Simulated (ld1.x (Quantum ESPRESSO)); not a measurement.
# Pseudopotential generation for copper: ultrasoft, PBEsol

Task: generate the file, and judge it by its errors in other configurations, its logarithmic derivatives, its ghosts and its cutoff.

Method: ld1.x (Quantum ESPRESSO) 7.5, PBEsol, scalar-relativistic.

### 1 The design

Typed settings, in words:

- element: copper (Cu, Z = 29)
- type: ultrasoft
- frozen core: [Ne]
- valence charge: 19
- reference configuration: 3s2 3p6 3d10 4s0 4p1
- partial waves: 3s (bound): rcut 1.10, rcutus 1.40 bohr; 4s (bound, empty): rcut 1.10, rcutus 1.40 bohr; 3p (bound): rcut 1.20, rcutus 1.30 bohr; 4p (bound): rcut 1.20, rcutus 1.30 bohr; 3d (bound): rcut 0.95, rcutus 1.25 bohr; 3d channel at 4.25 Ry: rcut 0.95, rcutus 1.25 bohr
- local potential: all-electron potential smoothed inside 0.95 bohr (lloc = -2)
- core correction: not asked for
- augmentation charge: built from norm-conserving waves at rcut, not smoothed further

The nodes and maxima of the atom's own shells, from an earlier all-electron run, set the scale for the radii.

All-electron outer shells of the reference configuration (PBEsol, scalar-relativistic, ld1.x):

```
shell  level (eV)  outermost node (bohr)  outermost maximum (bohr)
   2s    -1063.42                   0.07                      0.20
   2p     -918.40                      –                      0.16
   3s     -116.54                   0.29                      0.61
   3p      -74.15                   0.26                      0.62
   3d       -7.18                      –                      0.60
   4s       -6.06                   0.89                      2.21
   4p       -1.70                   0.97                      3.35
```

### 2 Generation

Contents of Cu.in:

```
 &input
   title='Cu', zed=29., rel=1, dft='PBESOL', iswitch=3,
   config='[Ar] 3d10 4s0 4p1',
   nld=3, rlderiv=1.55, eminld=-11.0, emaxld=5.0, deld=0.04
 /
 &inputp
   pseudotype=3, tm=.true., lloc=-2, rcloc=0.95,
   nlcc=.false.,
   file_pseudopw='Cu.UPF', file_wfcaegen='ae.wfc', file_wfcncgen='nc.wfc', file_beta='beta', file_chi='chi', file_wfcusgen='us.wfc'
 /
6
3S  1  0   2.00   0.00  1.10  1.40  0.0
4S  2  0   0.00   0.00  1.10  1.40  0.0
3P  2  1   6.00   0.00  1.20  1.30  0.0
4P  3  1   1.00   0.00  1.20  1.30  0.0
3D  3  2  10.00   0.00  0.95  1.25  0.0
3D  3  2   0.00   4.25  0.95  1.25  0.0
 &test
   configts(1)='3s2 3p6 3d10 4s0 4p1'
 /
```

Command:

```bash
$ ld1.x < Cu.in > Cu.out
```

What the program wrote to Cu.out (without the banner and most projector matrices):

```text
     Program LD1 v.7.5
     --------------------------- All-electron run ----------------------------

     Cu
     scalar relativistic calculation

     atomic number is 29.00
     dft =PBESOL   lsd =0 sic =0 latt =0  beta=0.20 tr2=1.0E-14
     Exchange-correlation= PBESOL
                           (   1   4  10   8   0   0   0)
     mesh =1199 r(mesh) = 100.25372 a.u. xmin = -7.00 dx = 0.01250
     1 Ry =  13.60569312 eV, c = 137.03599908

     n l     nl                  e(Ry)          e(Ha)          e(eV)
     1 0     1S 1( 2.00)      -650.1030      -325.0515     -8845.1025
     2 0     2S 1( 2.00)       -78.1596       -39.0798     -1063.4157
     2 1     2P 1( 6.00)       -67.5015       -33.7507      -918.4043
     3 0     3S 1( 2.00)        -8.5654        -4.2827      -116.5381
     3 1     3P 1( 6.00)        -5.4499        -2.7250       -74.1503
     3 2     3D 1(10.00)        -0.5276        -0.2638        -7.1784
     4 0     4S 1( 0.00)        -0.4454        -0.2227        -6.0594
     4 1     4P 1( 1.00)        -0.1253        -0.0626        -1.7042

     final scf error:  1.2E-15 reached in  31 iterations

     Etot =   -3306.675972 Ry,   -1653.337986 Ha,  -44989.618536 eV

     Ekin =    3355.506992 Ry,    1677.753496 Ha,   45653.998399 eV
     Encl =   -7960.967672 Ry,   -3980.483836 Ha, -108314.483101 eV
     Eh   =    1430.978483 Ry,     715.489242 Ha,   19469.454110 eV
     Exc  =    -132.193776 Ry,     -66.096888 Ha,   -1798.587944 eV

     normalization and overlap integrals

     s(1S/1S) =  1.000000  <r> =   0.0522  <r2> =    0.0037  r(max) =   0.0341
     s(2S/2S) =  1.000000  <r> =   0.2354  <r2> =    0.0654  r(max) =   0.1960
     s(2P/2P) =  1.000000  <r> =   0.2065  <r2> =    0.0523  r(max) =   0.1585
     s(3S/3S) =  1.000000  <r> =   0.7130  <r2> =    0.5882  r(max) =   0.6112
     s(3P/3P) =  1.000000  <r> =   0.7505  <r2> =    0.6671  r(max) =   0.6189
     s(3D/3D) =  1.000000  <r> =   1.0289  <r2> =    1.4905  r(max) =   0.6036
     s(4S/4S) =  1.000000  <r> =   2.8140  <r2> =    9.3260  r(max) =   2.2149
     s(4P/4P) =  1.000000  <r> =   4.5032  <r2> =   24.6166  r(max) =   3.3458

     ------------------------ End of All-electron run ------------------------

     --------------------- Generating US pseudopotential ---------------------

      Generating local potential from pseudized AE potential:
      Matching radius rcloc =   0.9500
      Enforcing V''(0)=0 (lloc=-2)

      Local pseudo, rcloc= 0.959 Estimated cut-off energy=    34.64 Ry

      Wfc   3S  rcut= 1.114  Using Troullier-Martins method
      Wfc-us  3S rcutus= 1.395  Estimated cut-off energy=    28.83 Ry

      Wfc   4S  rcut= 1.114  Using Troullier-Martins method
      Wfc-us  4S rcutus= 1.395  Estimated cut-off energy=    59.55 Ry

      Wfc   3P  rcut= 1.200  Using Troullier-Martins method
      Wfc-us  3P rcutus= 1.294  Estimated cut-off energy=    50.56 Ry

      Wfc   4P  rcut= 1.200  Using Troullier-Martins method
      Wfc-us  4P rcutus= 1.294  Estimated cut-off energy=    95.03 Ry

      Wfc   3D  rcut= 0.959  Using Troullier-Martins method
      Wfc-us  3D rcutus= 1.262  Estimated cut-off energy=    72.43 Ry

      Wfc   3D  rcut= 0.959  Using Troullier-Martins method
      Wfc-us  3D rcutus= 1.262  Estimated cut-off energy=   133.88 Ry

     ------------------- End of pseudopotential generation -------------------

     [... the all-electron block is printed once more ...]


     Computing logarithmic derivative in   1.55111

       Warning: n=3, l=1 expected 1 nodes, found 0
       Setting wfc to zero for this iteration
       (This warning will only be printed once per wavefunction)

       Zero norm: self consistency problem; state:  5 (l=  1, j=0.0)
       Zero norm: self consistency problem; state:  5 (l=  1, j=0.0)

       Warning: n=1, l=0 expected 0 nodes, found 1
       Setting wfc to zero for this iteration
       (This warning will only be printed once per wavefunction)

       Zero norm: self consistency problem; state:  5 (l=  1, j=0.0)
       Zero norm: self consistency problem; state:  5 (l=  1, j=0.0)
       Zero norm: self consistency problem; state:  5 (l=  1, j=0.0)
       Zero norm: self consistency problem; state:  5 (l=  1, j=0.0)
       Zero norm: self consistency problem; state:  5 (l=  1, j=0.0)
       Zero norm: self consistency problem; state:  5 (l=  1, j=0.0)
       Zero norm: self consistency problem; state:  5 (l=  1, j=0.0)
       Zero norm: self consistency problem; state:  5 (l=  1, j=0.0)
       Zero norm: self consistency problem; state:  5 (l=  1, j=0.0)
       Zero norm: self consistency problem; state:  5 (l=  1, j=0.0)
       Zero norm: self consistency problem; state:  5 (l=  1, j=0.0)
       Zero norm: self consistency problem; state:  5 (l=  1, j=0.0)
       Zero norm: self consistency problem; state:  5 (l=  1, j=0.0)
       Zero norm: self consistency problem; state:  5 (l=  1, j=0.0)
       Zero norm: self consistency problem; state:  5 (l=  1, j=0.0)
       Zero norm: self consistency problem; state:  5 (l=  1, j=0.0)
       Zero norm: self consistency problem; state:  5 (l=  1, j=0.0)
       Zero norm: self consistency problem; state:  5 (l=  1, j=0.0)
       Zero norm: self consistency problem; state:  5 (l=  1, j=0.0)
       Zero norm: self consistency problem; state:  5 (l=  1, j=0.0)
       Zero norm: self consistency problem; state:  5 (l=  1, j=0.0)
       Zero norm: self consistency problem; state:  5 (l=  1, j=0.0)
       Zero norm: self consistency problem; state:  5 (l=  1, j=0.0)
       Zero norm: self consistency problem; state:  5 (l=  1, j=0.0)
       Zero norm: self consistency problem; state:  5 (l=  1, j=0.0)
       Zero norm: self consistency problem; state:  5 (l=  1, j=0.0)
       Zero norm: self consistency problem; state:  5 (l=  1, j=0.0)
       Zero norm: self consistency problem; state:  5 (l=  1, j=0.0)
       Zero norm: self consistency problem; state:  5 (l=  1, j=0.0)
       Zero norm: self consistency problem; state:  5 (l=  1, j=0.0)
       Zero norm: self consistency problem; state:  5 (l=  1, j=0.0)
       Zero norm: self consistency problem; state:  5 (l=  1, j=0.0)
       Zero norm: self consistency problem; state:  5 (l=  1, j=0.0)
       Zero norm: self consistency problem; state:  5 (l=  1, j=0.0)
       Zero norm: self consistency problem; state:  5 (l=  1, j=0.0)
       Zero norm: self consistency problem; state:  5 (l=  1, j=0.0)
       Zero norm: self consistency problem; state:  5 (l=  1, j=0.0)
       Zero norm: self consistency problem; state:  5 (l=  1, j=0.0)
       Zero norm: self consistency problem; state:  5 (l=  1, j=0.0)
       Zero norm: self consistency problem; state:  5 (l=  1, j=0.0)
       Zero norm: self consistency problem; state:  5 (l=  1, j=0.0)
       Zero norm: self consistency problem; state:  5 (l=  1, j=0.0)
       Zero norm: self consistency problem; state:  5 (l=  1, j=0.0)
       Zero norm: self consistency problem; state:  5 (l=  1, j=0.0)
       Zero norm: self consistency problem; state:  5 (l=  1, j=0.0)
       Zero norm: self consistency problem; state:  5 (l=  1, j=0.0)
       Zero norm: self consistency problem; state:  5 (l=  1, j=0.0)
       Zero norm: self consistency problem; state:  5 (l=  1, j=0.0)
       Zero norm: self consistency problem; state:  5 (l=  1, j=0.0)
       Zero norm: self consistency problem; state:  5 (l=  1, j=0.0)
       Zero norm: self consistency problem; state:  5 (l=  1, j=0.0)
       Zero norm: self consistency problem; state:  5 (l=  1, j=0.0)
       Zero norm: self consistency problem; state:  5 (l=  1, j=0.0)
       Zero norm: self consistency problem; state:  5 (l=  1, j=0.0)
       Zero norm: self consistency problem; state:  5 (l=  1, j=0.0)
       Zero norm: self consistency problem; state:  5 (l=  1, j=0.0)
       Zero norm: self consistency problem; state:  5 (l=  1, j=0.0)
       Zero norm: self consistency problem; state:  5 (l=  1, j=0.0)
       Zero norm: self consistency problem; state:  5 (l=  1, j=0.0)
       Zero norm: self consistency problem; state:  5 (l=  1, j=0.0)
       Zero norm: self consistency problem; state:  5 (l=  1, j=0.0)
       Zero norm: self consistency problem; state:  5 (l=  1, j=0.0)
       Zero norm: self consistency problem; state:  5 (l=  1, j=0.0)
       Zero norm: self consistency problem; state:  5 (l=  1, j=0.0)
       Zero norm: self consistency problem; state:  5 (l=  1, j=0.0)
       Zero norm: self consistency problem; state:  5 (l=  1, j=0.0)
       Zero norm: self consistency problem; state:  5 (l=  1, j=0.0)
       Zero norm: self consistency problem; state:  5 (l=  1, j=0.0)
       Zero norm: self consistency problem; state:  5 (l=  1, j=0.0)
       Zero norm: self consistency problem; state:  5 (l=  1, j=0.0)
       Zero norm: self consistency problem; state:  5 (l=  1, j=0.0)
       Zero norm: self consistency problem; state:  5 (l=  1, j=0.0)
       Zero norm: self consistency problem; state:  5 (l=  1, j=0.0)
       Zero norm: self consistency problem; state:  5 (l=  1, j=0.0)
       Zero norm: self consistency problem; state:  5 (l=  1, j=0.0)
       Zero norm: self consistency problem; state:  5 (l=  1, j=0.0)
       Zero norm: self consistency problem; state:  5 (l=  1, j=0.0)
       Zero norm: self consistency problem; state:  5 (l=  1, j=0.0)
       Zero norm: self consistency problem; state:  5 (l=  1, j=0.0)
       Zero norm: self consistency problem; state:  5 (l=  1, j=0.0)
       Zero norm: self consistency problem; state:  5 (l=  1, j=0.0)
       Zero norm: self consistency problem; state:  5 (l=  1, j=0.0)
       Zero norm: self consistency problem; state:  5 (l=  1, j=0.0)
       Zero norm: self consistency problem; state:  5 (l=  1, j=0.0)
       Zero norm: self consistency problem; state:  5 (l=  1, j=0.0)
       Zero norm: self consistency problem; state:  5 (l=  1, j=0.0)
       Zero norm: self consistency problem; state:  5 (l=  1, j=0.0)
       Zero norm: self consistency problem; state:  5 (l=  1, j=0.0)
       Zero norm: self consistency problem; state:  5 (l=  1, j=0.0)
       Zero norm: self consistency problem; state:  5 (l=  1, j=0.0)
       Zero norm: self consistency problem; state:  5 (l=  1, j=0.0)
       Zero norm: self consistency problem; state:  5 (l=  1, j=0.0)
       Zero norm: self consistency problem; state:  5 (l=  1, j=0.0)
       Zero norm: self consistency problem; state:  5 (l=  1, j=0.0)
       Zero norm: self consistency problem; state:  5 (l=  1, j=0.0)
       Zero norm: self consistency problem; state:  5 (l=  1, j=0.0)
       Zero norm: self consistency problem; state:  5 (l=  1, j=0.0)
       Zero norm: self consistency problem; state:  5 (l=  1, j=0.0)
       Zero norm: self consistency problem; state:  5 (l=  1, j=0.0)
       Zero norm: self consistency problem; state:  5 (l=  1, j=0.0)
       Zero norm: self consistency problem; state:  5 (l=  1, j=0.0)
       Zero norm: self consistency problem; state:  5 (l=  1, j=0.0)
       Zero norm: self consistency problem; state:  5 (l=  1, j=0.0)
       Zero norm: self consistency problem; state:  5 (l=  1, j=0.0)
       Zero norm: self consistency problem; state:  5 (l=  1, j=0.0)
       Zero norm: self consistency problem; state:  5 (l=  1, j=0.0)
       Zero norm: self consistency problem; state:  5 (l=  1, j=0.0)
       Zero norm: self consistency problem; state:  5 (l=  1, j=0.0)
       Zero norm: self consistency problem; state:  5 (l=  1, j=0.0)
       Zero norm: self consistency problem; state:  5 (l=  1, j=0.0)
       Zero norm: self consistency problem; state:  5 (l=  1, j=0.0)
       Zero norm: self consistency problem; state:  5 (l=  1, j=0.0)
       Zero norm: self consistency problem; state:  5 (l=  1, j=0.0)
       Zero norm: self consistency problem; state:  5 (l=  1, j=0.0)
       Zero norm: self consistency problem; state:  5 (l=  1, j=0.0)
       Zero norm: self consistency problem; state:  5 (l=  1, j=0.0)
       Zero norm: self consistency problem; state:  5 (l=  1, j=0.0)
       Zero norm: self consistency problem; state:  5 (l=  1, j=0.0)
       Zero norm: self consistency problem; state:  5 (l=  1, j=0.0)
       Zero norm: self consistency problem; state:  5 (l=  1, j=0.0)
       Zero norm: self consistency problem; state:  5 (l=  1, j=0.0)
       Zero norm: self consistency problem; state:  5 (l=  1, j=0.0)
       Zero norm: self consistency problem; state:  5 (l=  1, j=0.0)
       Zero norm: self consistency problem; state:  5 (l=  1, j=0.0)
       Zero norm: self consistency problem; state:  5 (l=  1, j=0.0)
       Zero norm: self consistency problem; state:  5 (l=  1, j=0.0)
       Zero norm: self consistency problem; state:  5 (l=  1, j=0.0)
       Zero norm: self consistency problem; state:  5 (l=  1, j=0.0)
       Zero norm: self consistency problem; state:  5 (l=  1, j=0.0)
       Zero norm: self consistency problem; state:  5 (l=  1, j=0.0)
       Zero norm: self consistency problem; state:  5 (l=  1, j=0.0)
       Zero norm: self consistency problem; state:  5 (l=  1, j=0.0)
       Zero norm: self consistency problem; state:  5 (l=  1, j=0.0)
       Zero norm: self consistency problem; state:  5 (l=  1, j=0.0)
       Zero norm: self consistency problem; state:  5 (l=  1, j=0.0)
       Zero norm: self consistency problem; state:  5 (l=  1, j=0.0)
       Zero norm: self consistency problem; state:  5 (l=  1, j=0.0)
       Zero norm: self consistency problem; state:  5 (l=  1, j=0.0)
       Zero norm: self consistency problem; state:  5 (l=  1, j=0.0)
       Zero norm: self consistency problem; state:  5 (l=  1, j=0.0)
       Zero norm: self consistency problem; state:  5 (l=  1, j=0.0)
       Zero norm: self consistency problem; state:  5 (l=  1, j=0.0)
       Zero norm: self consistency problem; state:  5 (l=  1, j=0.0)
       Zero norm: self consistency problem; state:  5 (l=  1, j=0.0)
       Zero norm: self consistency problem; state:  5 (l=  1, j=0.0)
       Zero norm: self consistency problem; state:  5 (l=  1, j=0.0)
       Zero norm: self consistency problem; state:  5 (l=  1, j=0.0)
       Zero norm: self consistency problem; state:  5 (l=  1, j=0.0)
       Zero norm: self consistency problem; state:  5 (l=  1, j=0.0)
       Zero norm: self consistency problem; state:  5 (l=  1, j=0.0)
       Zero norm: self consistency problem; state:  5 (l=  1, j=0.0)
       Zero norm: self consistency problem; state:  5 (l=  1, j=0.0)
       Zero norm: self consistency problem; state:  5 (l=  1, j=0.0)
       Zero norm: self consistency problem; state:  5 (l=  1, j=0.0)
       Zero norm: self consistency problem; state:  5 (l=  1, j=0.0)
       Zero norm: self consistency problem; state:  5 (l=  1, j=0.0)
       Zero norm: self consistency problem; state:  5 (l=  1, j=0.0)
       Zero norm: self consistency problem; state:  5 (l=  1, j=0.0)
       Zero norm: self consistency problem; state:  5 (l=  1, j=0.0)
       Zero norm: self consistency problem; state:  5 (l=  1, j=0.0)
       Zero norm: self consistency problem; state:  5 (l=  1, j=0.0)
       Zero norm: self consistency problem; state:  5 (l=  1, j=0.0)
       Zero norm: self consistency problem; state:  5 (l=  1, j=0.0)
       Zero norm: self consistency problem; state:  5 (l=  1, j=0.0)
       Zero norm: self consistency problem; state:  5 (l=  1, j=0.0)
       Zero norm: self consistency problem; state:  5 (l=  1, j=0.0)
       Zero norm: self consistency problem; state:  5 (l=  1, j=0.0)
       Zero norm: self consistency problem; state:  5 (l=  1, j=0.0)
       Zero norm: self consistency problem; state:  5 (l=  1, j=0.0)
       Zero norm: self consistency problem; state:  5 (l=  1, j=0.0)
       Zero norm: self consistency problem; state:  5 (l=  1, j=0.0)
       Zero norm: self consistency problem; state:  5 (l=  1, j=0.0)
       Zero norm: self consistency problem; state:  5 (l=  1, j=0.0)
       Zero norm: self consistency problem; state:  5 (l=  1, j=0.0)
       Zero norm: self consistency problem; state:  5 (l=  1, j=0.0)
       Zero norm: self consistency problem; state:  5 (l=  1, j=0.0)
       Zero norm: self consistency problem; state:  5 (l=  1, j=0.0)
       Zero norm: self consistency problem; state:  5 (l=  1, j=0.0)
       Zero norm: self consistency problem; state:  5 (l=  1, j=0.0)
       Zero norm: self consistency problem; state:  5 (l=  1, j=0.0)
       Zero norm: self consistency problem; state:  5 (l=  1, j=0.0)
       Zero norm: self consistency problem; state:  5 (l=  1, j=0.0)
       Zero norm: self consistency problem; state:  5 (l=  1, j=0.0)
       Zero norm: self consistency problem; state:  5 (l=  1, j=0.0)
       Zero norm: self consistency problem; state:  5 (l=  1, j=0.0)
       Zero norm: self consistency problem; state:  5 (l=  1, j=0.0)
       Zero norm: self consistency problem; state:  5 (l=  1, j=0.0)
       Zero norm: self consistency problem; state:  5 (l=  1, j=0.0)
       Zero norm: self consistency problem; state:  5 (l=  1, j=0.0)
       Zero norm: self consistency problem; state:  5 (l=  1, j=0.0)
       Zero norm: self consistency problem; state:  5 (l=  1, j=0.0)
       Zero norm: self consistency problem; state:  5 (l=  1, j=0.0)
       Zero norm: self consistency problem; state:  5 (l=  1, j=0.0)
       Zero norm: self consistency problem; state:  5 (l=  1, j=0.0)
       Zero norm: self consistency problem; state:  5 (l=  1, j=0.0)
       Zero norm: self consistency problem; state:  5 (l=  1, j=0.0)
       Zero norm: self consistency problem; state:  5 (l=  1, j=0.0)
       Zero norm: self consistency problem; state:  5 (l=  1, j=0.0)
     Message from routine run_pseudo:
     Warning: convergence not achieved
       Zero norm: self consistency problem; state:  5 (l=  1, j=0.0)
     Computing logarithmic derivative in   1.55111
     Computing the partial wave expansion
     R is outside the sphere for l=    0 j= 0.00
     R is outside the sphere for l=    0 j= 0.00
     R is outside the sphere for l=    1 j= 0.00
     R is outside the sphere for l=    1 j= 0.00
     R is outside the sphere for l=    2 j= 0.00
     R is outside the sphere for l=    2 j= 0.00

     ---------------------- Testing the pseudopotential ----------------------

     Cu
     scalar relativistic calculation

     atomic number is 29.00   valence charge is 19.00
     dft =PBESOL   lsd =0 sic =0 latt =0  beta=0.20 tr2=1.0E-14
     mesh =1199 r(mesh) = 100.25372 xmin = -7.00 dx = 0.01250

     n l     nl             e AE (Ry)        e PS (Ry)    De AE-PS (Ry)
     1 0     3S   1( 2.00)       -8.56539       -9.03596        0.47057  !
     2 1     3P   1( 6.00)       -5.44994       -5.92221        0.47226  !
     3 2     3D   1(10.00)       -0.52760       -1.00116        0.47355  !
     2 0     4S   1( 0.00)       -0.44536       -0.57897        0.13361  !
     3 1     4P   1( 1.00)       -0.12525       -0.12525        0.00000

     eps = 3.3E-14  iter =201

     Etot =   -3306.675972 Ry,   -1653.337986 Ha,  -44989.618536 eV
     Etotps =  -392.317893 Ry,    -196.158946 Ha,   -5337.756855 eV

     Ekin =      93.573073 Ry,      46.786536 Ha,    1273.126512 eV
     Encl =    -834.194581 Ry,    -417.097290 Ha,  -11349.795472 eV
     Ehrt =     340.075294 Ry,     170.037647 Ha,    4626.960094 eV
     Ecxc =     -36.922633 Ry,     -18.461317 Ha,    -502.358017 eV
     Epseu=      45.150954 Ry,      22.575477 Ha,     614.310028 eV

     ---------------------- End of pseudopotential test ----------------------
```

Run time: 9.5 s. Hardware: 1 thread, shared host. (Generation and the later configuration tests together.)

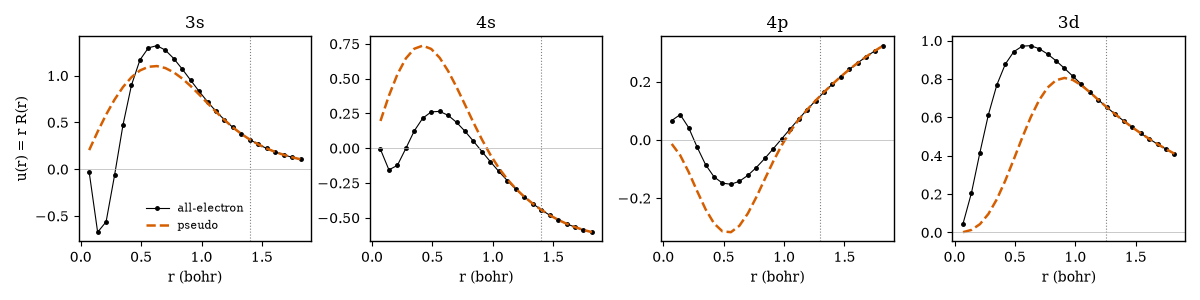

Bound waves of the atom and their pseudo partners (3s, 4s, 4p, 3d), with the matching radii dotted. The curves join 26 sampled radii, too few to resolve the innermost nodes.

(Part 1 of 2 ends here.)
